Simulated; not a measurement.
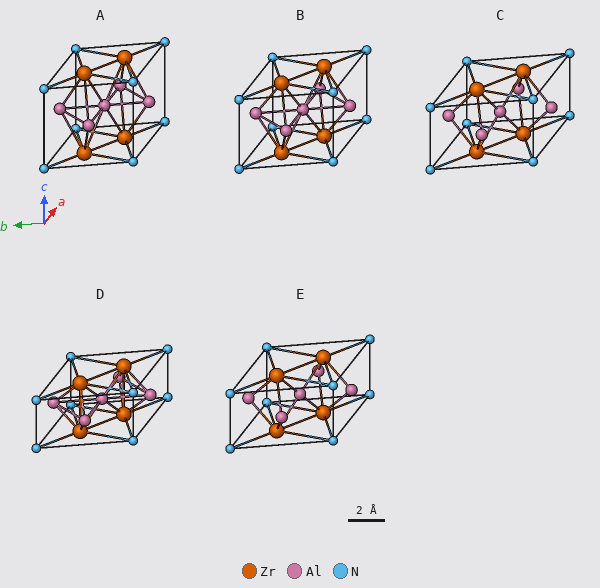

5 geometries from one relaxation of a crystal of Zr2Al3N (a generated structure, set up in P6/mmm) (coarse preliminary run), in shuffled order. The picture is a ball-and-stick view of the cell of the calculation, seen from a free direction.

All numbers below come from an electronic-structure code, DFT PBE, scalar-relativistic, plane waves, PAW. (plane-wave cutoff 420 eV; k-point mesh 6 × 6 × 6; occupations gaussian; smearing width 0.1 eV; no spin polarisation; cell and atoms relaxed; force threshold 0.04 eV/Å; at most 70 steps)

**Put them in the order of the run, from the start to the converged end.**

D, E, C, B, A. They are steps 0, 3, 6, 9, 18, at +2725 meV per atom, +1096 meV per atom, +581 meV per atom, +335 meV per atom relative to the last. The atoms keep their places relative to the cell (all moves are under 0.005 Å). Cell: a = b 5.566 → 5.124 Å (−8.0 %), c 3.092 → 5.125 Å (+65.8 %). Volume +40.5 %. Some distances before and after: Zr–Zr 3.092 → 5.125 Å, Al–Zr 2.230 → 2.959 Å, N–Zr 3.214 → 2.958 Å, Zr–Zr 3.214 → 2.958 Å. The space group stays P6/mmm (No. 191). After 16 accepted moves (18 points after the start) the energy has fallen by 2725 meV per atom. All forces vanish by symmetry, so only the cell relaxes. The pressure goes from 90.78 to 0.07 GPa. The SCF was repeated twice at an unchanged geometry on a basis and grid sized afresh for the cell, which shifted the energy by 213 meV per atom at most. The run took 87 s on 1 thread of Arm Neoverse V2, on a shared host, peak memory 0.4 GiB.
